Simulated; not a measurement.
## Geometry relaxation, with input and output: LiGaH$_{4}$

- system: LiGaH$_{4}$ (P4/mmm, 6 atoms in the cell)
- method: DFT, r2SCAN+rVV10, plane waves, PAW, no spin polarisation

The structure was built on a prototype by a generator; it need not be a known phase. The geometry comes from this level: PBEsol.

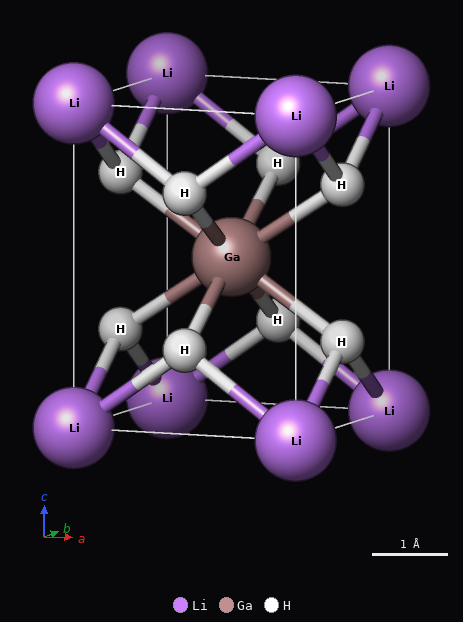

**Figure 1.** The input geometry (ball-and-stick view of the cell of the calculation, seen slightly off an axis).

The input
```yaml
crystal:
  lattice:
    - [3.2197076093, 0.0, 0.0]
    - [0.0, 3.2197076093, 0.0]
    - [0.0, 0.0, 4.3793869647]
  atoms:
    - { symbol: Li, position: [0.0, 0.0, 0.0] }
    - { symbol: Ga, position: [0.5, 0.5, 0.5] }
    - { symbol: H, position: [0.5, 0.0, 0.7418614772] }
    - { symbol: H, position: [0.0, 0.5, 0.2581385228] }
    - { symbol: H, position: [0.5, 0.0, 0.2581385228] }
    - { symbol: H, position: [0.0, 0.5, 0.7418614772] }
kpoints:
  mp_grid: { grid: [8, 8, 6] }
hamiltonian:
  xc: r2scan
  dispersion: rvv10
scf:
  occupations: { method: fermi_dirac, width: 0.03 }
relax:
  f_tol: 0.01
  cell: {}
  max_steps: 120
```

Machine: 2 threads of AMD EPYC (Zen 3), 189 GiB of memory available, shared host.

Command:
```bash
dft run input.yaml --threads 2 --pin off --max-ram 2211MiB --backend cpu --events-out ev --progress --plain --runs-dir out
```

Log
```
Engine: dft, x86_64-unknown-linux-gnu
Pseudopotentials: kind: paw
Pseudopotential: Li, paw, valence charge 3, recommended cutoff 500 eV (meta_gga), Li.paw
Pseudopotential: Ga, paw, valence charge 13, recommended cutoff 500 eV (meta_gga), Ga.paw
Pseudopotential: H, paw, valence charge 1, recommended cutoff 500 eV (meta_gga), H.paw
Functional definition: r2SCAN+rVV10
  parameter k0 = 0.174
  parameter k1 = 0.065
  parameter a1 = 4.9479
  exchange = r2scan_x(k0 = k0, k1 = k1, a1 = a1)
  correlation = r2scan_c + rvv10(11.95, 0.0093)
Crystal: 6 atoms, lattice volume = 45.399 Å³
Basis set: ecut = 500 eV, 1139 PW (Γ), exchange–correlation on 108×108×144 points (64 copies of the dense FFT grid, shifted against one another)
Bands: 16, of which v1, the nominal top of the filled ones, is band 10 counted from 1 (9 counted from 0)
Symmetry: 16 space group operations
Space group: P4/mmm (ITA 123), of the structure as read, at distance tolerance 3.6e-5 Å
k-points: 60 of 384
Non-local potential: Li, projectors of the file, l = 0: 3, l = 1: 2, l = 2: 1
Non-local potential: Ga, projectors of the file, l = 0: 2, l = 1: 2, l = 2: 3, l = 3: 1
Non-local potential: H, projectors of the file, l = 0: 2, l = 1: 1
PAW form: soft (Blöchl's): semilocal exchange-correlation on the pseudo side does not see the compensation charge
rVV10 density: all electrons in the spheres
PAW frozen core: Ga, regenerated for the run's functional (the file was generated under x = pbe(κ = 0.804, μ = 0.2195149727645171), c = pbe(β = 0.06672455060314922))
PAW one-centre angular grid: Li, 302 points (default); XC on 327 of its mesh's 2665 points in the sphere
PAW one-centre angular grid: Ga, 590 points (default); XC on 160 Gauss nodes
PAW one-centre angular grid: H, 302 points (default); XC on 160 Gauss nodes
Initial density: superposition of atomic densities (neutral atoms: chi_scale 0, normalization atom), corrected by the library's trained network
Initial wavefunctions: pseudopotential atomic-orbital guess
Functional: x = r2scan, c = r2scan + rvv10(b = 11.95, C = 0.0093); τ floored in thin density (d = 2e-4 eV/Å³)
SCF iter   1: F=—  HF=-4056.434658 eV  |F-HF|=—  |Δ(HF+E_count)|=         —  Δρ=7.70e-3  dr2=1.27e-2  dr2_τ=7.50e-3  ethr=1.77e-3  ⟨swp⟩=5.5  Hψ=4595  notcnv=0  defer=3
preconditioner: auto → none  [insulator: Δε(μ)=0.157 eV  Ē_g=17.660 eV  σ=0.030 eV  W_gap=0.57  n_scr=6 (ndim 8)  ℏωp=23.4 eV  f_vac=0.000  D(μ)=0.51/eV (n_scr^D=0)  ε∞_Penn≈2.8]
SCF iter   2: F=—  HF=-4056.480423 eV  |F-HF|=—  |Δ(HF+E_count)|=   4.58e-2  Δρ=3.67e-3  dr2=5.09e-3  dr2_τ=5.84e-5  ethr=6.35e-5  ⟨swp⟩=2.5  Hψ=2338  notcnv=0  defer=94
SCF iter   3: F=—  HF=-4056.480799 eV  |F-HF|=—  |Δ(HF+E_count)|=   3.76e-4  Δρ=2.17e-3  dr2=1.12e-3  dr2_τ=9.12e-6  ethr=2.55e-5  ⟨swp⟩=2.0  Hψ=1672  notcnv=0  defer=34
automatic band count: iteration 3 solves 15 bands in place of 16: the levels show a gap, and the empty bands left out lie too high to hold charge; the band table lists the bands solved (type scf.n_extra_bands for more)
SCF iter   4: F=—  HF=-4056.481216 eV  |F-HF|=—  |Δ(HF+E_count)|=   4.16e-4  Δρ=4.47e-4  dr2=3.49e-5  dr2_τ=1.16e-6  ethr=5.60e-6  ⟨swp⟩=2.2  Hψ=1344  notcnv=0  defer=34
SCF iter   5: F=—  HF=-4056.481250 eV  |F-HF|=—  |Δ(HF+E_count)|=   3.44e-5  Δρ=1.55e-4  dr2=5.96e-6  dr2_τ=1.18e-7  ethr=1.74e-7  ⟨swp⟩=2.6  Hψ=1315  notcnv=0  defer=34
SCF iter   6: F=—  HF=-4056.481254 eV  |F-HF|=—  |Δ(HF+E_count)|=   3.94e-6  Δρ=3.53e-5  dr2=3.43e-7  dr2_τ=2.85e-9  ethr=2.98e-8  ⟨swp⟩=2.0  Hψ=1107  notcnv=0  defer=34
SCF iter   7: F=-4056.481254 eV  HF=-4056.481254 eV  |F-HF|=2.40e-9  |Δ(HF+E_count)|=   2.69e-9  Δρ=5.77e-6  dr2=9.57e-9  dr2_τ=2.90e-10  ethr=5.00e-10  ⟨swp⟩=4.1  Hψ=2802  notcnv=0
SCF 1 converged in 7 iterations: F = -4056.481254 eV  dr2 = 9.57e-9
  greatest PAW one-centre occupation: 0.999 electrons in one spin orbital (limit 2), on the Li atom at site 0 (counted from 0), in its partial waves of l = 0
relax step   1: F+E_penalty+E_count = -4056.48125398 eV  Δ(F+E_penalty+E_count) = +0.000e0 eV  max|allowed force component| = 2.319e-2 eV/Å  Δτ_max = 0.0000 Å  P = -0.382 GPa  Ω = 45.399 Å³  (7 SCF iters, dr2 threshold 1.00e-7 eV, accepted)
Crystal: 6 atoms, lattice volume = 45.240 Å³
Basis set: ecut = 500 eV, 1141 PW (Γ), exchange–correlation on 108×108×144 points (64 copies of the dense FFT grid, shifted against one another)
rVV10 density: all electrons in the spheres
Initial density: handed on by an earlier stage of this run
Initial wavefunctions: those handed on with the density
iter 1 solved again at ethr=4.21e-6 eV; its pass at ethr=3.10e-3 eV (dr2=8.42e-4 eV) is discarded
SCF iter   1: F=—  HF=-4056.480956 eV  |F-HF|=—  |Δ(HF+E_count)|=         —  Δρ=1.10e-3  dr2=8.21e-4  dr2_τ=1.88e-4  ethr=4.21e-6  ⟨swp⟩=1.9  Hψ=4980  notcnv=0
automatic band count: iteration 1 solves 13 bands in place of 16: the levels show a gap, and the empty bands left out lie too high to hold charge; the band table lists the bands solved (type scf.n_extra_bands for more)
preconditioner: auto → none  [insulator: Δε(μ)=0.198 eV  Ē_g=15.244 eV  σ=0.030 eV  W_gap=0.63  n_scr=6 (ndim 8)  ℏωp=23.4 eV  f_vac=0.000  D(μ)=0.57/eV (n_scr^D=2)  ε∞_Penn≈3.4]
SCF iter   2: F=—  HF=-4056.481591 eV  |F-HF|=—  |Δ(HF+E_count)|=   6.35e-4  Δρ=5.51e-4  dr2=9.82e-5  dr2_τ=1.37e-6  ethr=4.11e-6  ⟨swp⟩=2.0  Hψ=1188  notcnv=0
SCF iter   3: F=—  HF=-4056.481588 eV  |F-HF|=—  |Δ(HF+E_count)|=   3.24e-6  Δρ=2.67e-4  dr2=1.76e-5  dr2_τ=3.01e-7  ethr=4.91e-7  ⟨swp⟩=2.2  Hψ=1306  notcnv=0
SCF iter   4: F=—  HF=-4056.481594 eV  |F-HF|=—  |Δ(HF+E_count)|=   6.44e-6  Δρ=6.63e-5  dr2=1.11e-6  dr2_τ=3.65e-8  ethr=8.78e-8  ⟨swp⟩=2.2  Hψ=1241  notcnv=0
SCF iter   5: F=-4056.481594 eV  HF=-4056.481594 eV  |F-HF|=2.30e-8  |Δ(HF+E_count)|=   3.65e-7  Δρ=1.57e-5  dr2=6.51e-8  dr2_τ=2.05e-9  ethr=3.00e-9  ⟨swp⟩=4.2  Hψ=2761  notcnv=0
SCF 2 converged in 5 iterations: F = -4056.481594 eV  dr2 = 6.51e-8
relax step   2: F+E_penalty+E_count = -4056.48159386 eV  Δ(F+E_penalty+E_count) = -3.399e-4 eV  max|allowed force component| = 1.943e-2 eV/Å  Δτ_max = 0.0065 Å  P = +0.146 GPa  Ω = 45.240 Å³  energy of the carried Pulay correction = +6.112e-5 eV  (5 SCF iters, dr2 threshold 6.00e-7 eV, accepted)
Crystal: 6 atoms, lattice volume = 45.309 Å³
Basis set: ecut = 500 eV, 1149 PW (Γ), exchange–correlation on 108×108×144 points (64 copies of the dense FFT grid, shifted against one another)
rVV10 density: all electrons in the spheres
iter 1 solved again at ethr=1.89e-7 eV; its pass at ethr=3.10e-3 eV (dr2=3.77e-5 eV) is discarded
SCF iter   1: F=—  HF=-4056.482213 eV  |F-HF|=—  |Δ(HF+E_count)|=         —  Δρ=2.83e-4  dr2=3.69e-5  dr2_τ=3.25e-5  ethr=1.89e-7  ⟨swp⟩=2.0  Hψ=4967  notcnv=0
automatic band count: iteration 1 solves 13 bands in place of 16: the levels show a gap, and the empty bands left out lie too high to hold charge; the band table lists the bands solved (type scf.n_extra_bands for more)
preconditioner: auto → none  [insulator: Δε(μ)=0.239 eV  Ē_g=15.229 eV  σ=0.030 eV  W_gap=0.64  n_scr=6 (ndim 8)  ℏωp=23.4 eV  f_vac=0.000  D(μ)=0.57/eV (n_scr^D=2)  ε∞_Penn≈3.4]
SCF iter   2: F=—  HF=-4056.482360 eV  |F-HF|=—  |Δ(HF+E_count)|=   1.47e-4  Δρ=1.80e-4  dr2=1.09e-5  dr2_τ=1.50e-7  ethr=1.84e-7  ⟨swp⟩=2.1  Hψ=1165  notcnv=0
SCF iter   3: F=—  HF=-4056.482361 eV  |F-HF|=—  |Δ(HF+E_count)|=   1.24e-6  Δρ=6.94e-5  dr2=1.48e-6  dr2_τ=2.00e-8  ethr=5.45e-8  ⟨swp⟩=2.3  Hψ=1079  notcnv=0
SCF iter   4: F=-4056.482362 eV  HF=-4056.482362 eV  |F-HF|=1.27e-7  |Δ(HF+E_count)|=   6.74e-7  Δρ=1.56e-5  dr2=6.40e-8  dr2_τ=1.51e-9  ethr=3.00e-9  ⟨swp⟩=4.1  Hψ=2707  notcnv=0
SCF 3 converged in 4 iterations: F = -4056.482362 eV  dr2 = 6.40e-8
relax step   3: F+E_penalty+E_count = -4056.48236168 eV  Δ(F+E_penalty+E_count) = -7.678e-4 eV  max|allowed force component| = 2.010e-3 eV/Å  Δτ_max = 0.0004 Å  P = -0.005 GPa  Ω = 45.309 Å³  energy of the carried Pulay correction = +3.449e-5 eV  (4 SCF iters, dr2 threshold 6.00e-7 eV, accepted)
rVV10 density: all electrons in the spheres
Initial wavefunctions: pseudopotential atomic-orbital guess (no wavefunctions were taken with the density)
iter 1 solved again at ethr=3.92e-8 eV; its pass at ethr=3.10e-3 eV (dr2=7.83e-6 eV) is discarded
SCF iter   1: F=—  HF=-4056.482339 eV  |F-HF|=—  |Δ(HF+E_count)|=         —  Δρ=1.83e-5  dr2=5.59e-8  dr2_τ=1.30e-8  ethr=3.92e-8  ⟨swp⟩=3.0  Hψ=6984  notcnv=0
preconditioner: auto → none  [insulator: Δε(μ)=0.238 eV  Ē_g=17.580 eV  σ=0.030 eV  W_gap=0.63  n_scr=6 (ndim 8)  ℏωp=23.4 eV  f_vac=0.000  D(μ)=0.57/eV (n_scr^D=2)  ε∞_Penn≈2.8]
SCF iter   2: F=—  HF=-4056.482334 eV  |F-HF|=—  |Δ(HF+E_count)|=   5.14e-6  Δρ=7.98e-6  dr2=1.11e-8  dr2_τ=5.55e-9  ethr=2.79e-10  ⟨swp⟩=2.0  Hψ=1501  notcnv=0
SCF iter   3: F=—  HF=-4056.482334 eV  |F-HF|=—  |Δ(HF+E_count)|=   3.38e-8  Δρ=3.89e-6  dr2=1.30e-9  dr2_τ=1.65e-9  ethr=5.54e-11  ⟨swp⟩=2.0  Hψ=1498  notcnv=0
SCF iter   4: F=—  HF=-4056.482334 eV  |F-HF|=—  |Δ(HF+E_count)|=   1.47e-8  Δρ=1.52e-6  dr2=2.83e-10  dr2_τ=2.32e-10  ethr=6.49e-12  ⟨swp⟩=2.0  Hψ=1561  notcnv=0
SCF iter   5: F=-4056.482334 eV  HF=-4056.482334 eV  |F-HF|=4.37e-11  |Δ(HF+E_count)|=   2.47e-9  Δρ=2.25e-7  dr2=7.41e-12  dr2_τ=3.52e-12  ethr=1.00e-12  ⟨swp⟩=2.4  Hψ=3245  notcnv=0
SCF 4 converged in 5 iterations: F = -4056.482334 eV  dr2 = 7.41e-12
relax step   4: F+E_penalty+E_count = -4056.48233431 eV  Δ(F+E_penalty+E_count) = +2.737e-5 eV  max|allowed force component| = 2.064e-3 eV/Å  Δτ_max = 0.0000 Å  P = -0.005 GPa  Ω = 45.309 Å³  stress off target by 2.16e-2 GPa  SCF on the basis re-selected at this cell (its energy is not comparable with the rows above)  (5 SCF iters)
```

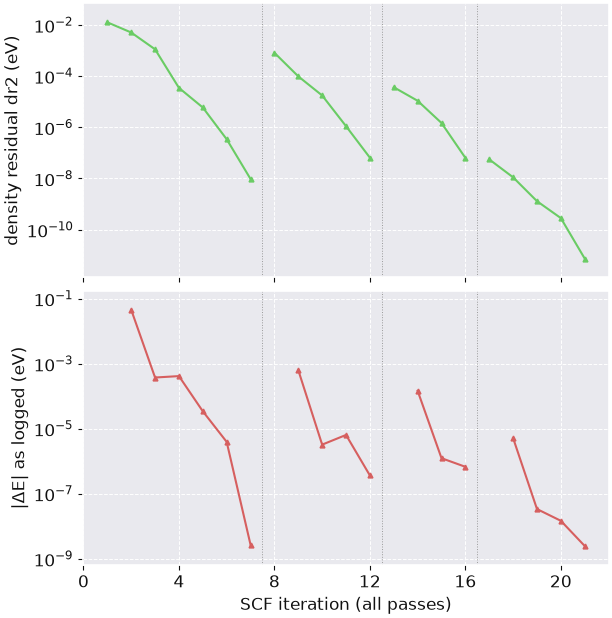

**Figure 2.** Convergence of the self-consistent field: density residual dr2 and size of the energy change against the SCF iteration. The dotted lines part the SCF passes of the relaxation: geometry steps, rejected trials and re-solves on a re-selected basis. The passes take 7, 5, 4 and 5 iterations.

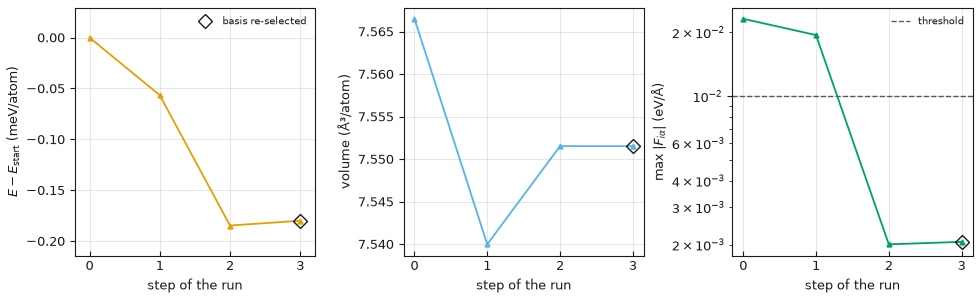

**Figure 3.** Progress of the relaxation, step by step (the first geometry is step 0 here and step 1 in the log). The largest moves relative to the cell, 0.007 Å, are those of H3, H4, H5 and H6. Li and Ga stay in place. The volume changes by −0.2 %, with a = b 3.220 → 3.210 Å (−0.3 %), c 4.379 → 4.397 Å (+0.4 %). Distances before and after: Ga2–H3 1.927 → 1.922 Å. The space group stays P4/mmm (No. 123). After 2 geometry steps the energy has fallen by 0.2 meV per atom. Largest force component: 0.023 eV/Å at the start, 0.0021 eV/Å at the end. Pressure: −0.38 GPa at the start and −0.01 GPa at the end. A last SCF at the same geometry on a re-selected plane-wave basis shifts the energy by +0.0 meV per atom. (Atoms are counted from 1 in the order of the input.)

```
basis re-selected at this cell: Δ(F+E_penalty+E_count) = +2.737e-5 eV, ΔP = -0.000 GPa vs the last step (what re-selecting the basis moved, of the pressure what is left beyond the Pulay correction that the steps carried, after the strain that the cell walked since its last selection, with what the two solves' SCF thresholds leave and, on support functions, any second-order correction that the steps lacked; it is no measure of the basis error at this ecutwfc). This SCF's stress stands 2.16e-2 GPa from its target on what of the cell is left free (relax.cell.stress_tol is 5.00e-2 GPa) and its largest allowed force component is 2.06e-3 eV/Å (relax.f_tol is 1.00e-2 eV/Å): within both
SCF converged after 5 iterations
Free energy (F): -4056.482334 eV
Harris-Foulkes:  -4056.482334 eV  (|F-HF|=4.37e-11)
Internal energy: -4056.480538 eV  (E = F + TS)
E sigma→0 (E₀):  -4056.481436 eV
Entropy (-TS):   -0.001796 eV (-0.299 meV/atom)
Fermi energy:    5.096527 eV
--- Per-component energies (eV) ---
  E_band       = -190.129689
  E_kinetic    = 192.219878
  E_local      = -2328.110260  (includes V_loc(G=0)·N_el)
  E_nonlocal   = 401.993146
  E_hartree    = 1055.324273
  E_xc         = -107.320090
  E_vxc        = -124.035036  (∫ρ·V_xc dr)
  E_paw        = -2030.859726  (= ΣΔE_a)
  E_vpaw       = -449.089204  (= ΣTr[D̂ρ^β])
  E_aug_tail   = -0.001134  (compensation charges beyond the density's cutoff)
  E_vtau       = 6.244345  (kinetic-family band-sum trace: ∫τ·v_τ [+ j·A + Jᵃ·Aᵃ] dr)
  E_ewald      = -1239.073555
  E_core_change = -0.653070  (= ΣΔE_core)
  E_smearing   = -0.001796  (= −TS)
  E_closure    = -0.000000  (closes the sum)
  Σ components = -4056.482334   (vs F -4056.482334, Δ=0.00e0)
--- Forces (eV/Å), atoms counted from 1 ---
  atom   1  Li    -0.00000000     0.00000000     0.00000000
  atom   2  Ga     0.00000000     0.00000000     0.00000000
  atom   3  H      0.00000000     0.00000000    -0.00206353
  atom   4  H     -0.00000000     0.00000000     0.00206353
  atom   5  H      0.00000000     0.00000000     0.00206353
  atom   6  H     -0.00000000     0.00000000    -0.00206353
  max |Σ_I F_I| component: 4.34e-19 eV/Å
--- Stress (GPa, compression-positive) ---
       -0.018988       0.000000       0.000000
        0.000000      -0.018988       0.000000
        0.000000       0.000000       0.021567
  P = ⅓ Tr σ = -0.0055 GPa (-0.055 kbar)
--- Relaxed structure (3 steps of the walk, 3 accepted, 1 SCFs on fresh bases) ---
  F+E_penalty+E_count = -4056.48233431 eV   max|allowed force component| = 2.064e-3 eV/Å   (the final SCF, on the basis selected at the relaxed cell)
  cell:  # Å, volume = 45.3091 Å³
    - [3.209971902388398, 0.0, 0.0]
    - [0.0, 3.209971902388398, 0.0]
    - [0.0, 0.0, 4.397272480616628]
  atoms:
    - { symbol: Li, position: [2.2859721611642855e-35, -1.4603740382225001e-36, -2.063078274852744e-21] }
    - { symbol: Ga, position: [0.5, 0.5, 0.5] }
    - { symbol: H, position: [0.5, 1.1624577344251093e-35, 0.7402762912428809] }
    - { symbol: H, position: [-3.310181153304332e-36, 0.5, 0.25972370875711914] }
    - { symbol: H, position: [0.5, -3.329652807147299e-36, 0.25972370875711914] }
    - { symbol: H, position: [-3.310181153304332e-36, 0.5, 0.7402762912428809] }
```

Trajectory as extended XYZ (Å, eV, eV/Å), 4 frames, from step=1 to step=4
```
6
Lattice="3.2197 0.0000 0.0000 0.0000 3.2197 0.0000 0.0000 0.0000 4.3794" Properties=species:S:1:pos:R:3:forces:R:3 step=1 energy=-4056.48125 pressure_GPa=-0.38
Li    0.0000    0.0000    0.0000    0.0000   0.0000   0.0000
Ga    1.6099    1.6099    2.1897    0.0000   0.0000   0.0000
H     1.6099    0.0000    3.2489    0.0000   0.0000  -0.0232
H     0.0000    1.6099    1.1305    0.0000   0.0000   0.0232
H     1.6099    0.0000    1.1305    0.0000   0.0000   0.0232
H     0.0000    1.6099    3.2489    0.0000   0.0000  -0.0232
6
Lattice="3.2012 0.0000 0.0000 0.0000 3.2012 0.0000 0.0000 0.0000 4.4146" Properties=species:S:1:pos:R:3:forces:R:3 step=2 energy=-4056.48159 pressure_GPa=0.15
Li    0.0000    0.0000    0.0000    0.0000   0.0000   0.0000
Ga    1.6006    1.6006    2.2073    0.0000   0.0000   0.0000
H     1.6006    0.0000    3.2684    0.0000   0.0000  -0.0194
H     0.0000    1.6006    1.1462    0.0000   0.0000   0.0194
H     1.6006    0.0000    1.1462    0.0000   0.0000   0.0194
H     0.0000    1.6006    3.2684    0.0000   0.0000  -0.0194
6
Lattice="3.2100 0.0000 0.0000 0.0000 3.2100 0.0000 0.0000 0.0000 4.3973" Properties=species:S:1:pos:R:3:forces:R:3 step=3 energy=-4056.48236 pressure_GPa=-0.01
Li    0.0000    0.0000    0.0000    0.0000   0.0000   0.0000
Ga    1.6050    1.6050    2.1986    0.0000   0.0000   0.0000
H     1.6050    0.0000    3.2552    0.0000   0.0000  -0.0020
H     0.0000    1.6050    1.1421    0.0000   0.0000   0.0020
H     1.6050    0.0000    1.1421    0.0000   0.0000   0.0020
H     0.0000    1.6050    3.2552    0.0000   0.0000  -0.0020
6
Lattice="3.2100 0.0000 0.0000 0.0000 3.2100 0.0000 0.0000 0.0000 4.3973" Properties=species:S:1:pos:R:3:forces:R:3 step=4 energy=-4056.48233 pressure_GPa=-0.01
Li    0.0000    0.0000    0.0000    0.0000   0.0000   0.0000
Ga    1.6050    1.6050    2.1986    0.0000   0.0000   0.0000
H     1.6050    0.0000    3.2552    0.0000   0.0000  -0.0021
H     0.0000    1.6050    1.1421    0.0000   0.0000   0.0021
H     1.6050    0.0000    1.1421    0.0000   0.0000   0.0021
H     0.0000    1.6050    3.2552    0.0000   0.0000  -0.0021
```

Results in brief

| quantity | value |
| --- | --- |
| outcome | converged |
| space group (tolerance 0.01 Å) | P4/mmm (123) |
| electrons treated | 20 |
| free energy | −4056.4823 eV |
| Fermi energy | 5.097 eV |
| pressure | −0.01 GPa |
| final volume | 45.31 Å³ |
| largest force (length of the vector) at the end | 0.002 eV/Å |
| final cell | a = 3.210 Å, b = 3.210 Å, c = 4.397 Å, α = 90.00°, β = 90.00°, γ = 90.00° |
| wall time | 33 s (CPU time 63 s) |
| peak memory | 0.53 GiB |
